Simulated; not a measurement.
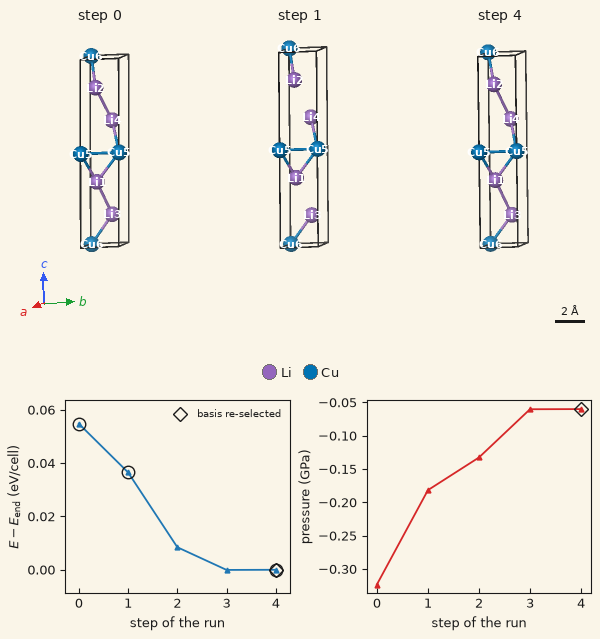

Frames of a relaxation of a crystal of Li₂Cu (a generated structure, set up in P1) (coarse preliminary run), marked on the history of the run. A ball-and-stick model of the cell of the calculation, seen slightly off an axis.

Method: DFT PBE, scalar-relativistic, plane waves, PAW. (plane-wave cutoff 420 eV; k-point mesh 12 × 12 × 2; occupations gaussian; smearing width 0.2 eV; no spin polarisation; cell and atoms relaxed; force threshold 0.025 eV/Å; at most 60 steps)

What happens along the run?

Over 3 accepted moves (4 points after the start) the energy falls by 54.8 meV per cell of the calculation. The largest force component goes from 0.22 to 0.005 eV/Å. Pressure: −0.32 GPa at the start and −0.06 GPa at the end. The SCF was repeated once at an unchanged geometry on a basis and grid sized afresh for the cell, which shifted the energy by 0.1 meV per cell of the calculation at most. The atom that moves furthest relative to the cell is Cu6 (0.094 Å roughly along [−1 −1 0]). By element the largest moves are Cu 0.094 Å, Li 0.075 Å. The drawn cell changes as follows: a 2.686 → 2.715 Å (+1.1 %), b 2.760 → 2.719 Å (−1.5 %), c 13.306 → 13.542 Å (+1.8 %), α 89.4° → 90.6°, γ 118.5° → 119.8°; the volume changes by +0.1 %. Near-neighbour distances that change, for instance: Li1–Li3 2.854 → 3.025 Å, Li1–Li3 (another image) 2.875 → 3.031 Å, Li2–Li4 2.916 → 3.051 Å, Li2–Cu6 2.748 → 2.621 Å. The space group, which depends on the tolerance, stays P1 (No. 1). Energy changes below include the shifts from bases selected anew. From step 0 to 1: Li3 moves most (0.14 Å), volume +2.5 %, energy −18.3 meV per cell of the calculation. From step 1 to 4: Li atoms move most (0.08 Å), volume −2.4 %, energy −36.5 meV per cell of the calculation.

| step | E − E(0), meV/atom | largest force component, eV/Å | pressure, GPa | volume, Å³/atom | note |
| --- | --- | --- | --- | --- | --- |
| 0 | 0.00 | 0.2163 | -0.32 | 14.451 |  |
| 1 | -3.04 | 0.1900 | -0.18 | 14.812 |  |
| 2 | -7.72 | 0.0756 | -0.13 | 14.561 |  |
| 3 | -9.14 | 0.0048 | -0.06 | 14.464 |  |
| 4 | -9.13 | 0.0050 | -0.06 | 14.464 | same geometry, new basis |

Run time: the PBE cell relaxation behind this (6 atoms in its input) took 5.5 min (wall time) on one thread of Intel Xeon at 2.5 GHz (Skylake/Cascade Lake), with a peak memory of 0.6 GiB. The command was `dft run input.yaml --threads 1 --pin off --max-ram 2560MiB --backend cpu --events-out ev --progress --plain --runs-dir out`. The host was shared with other jobs. The program was a development build.
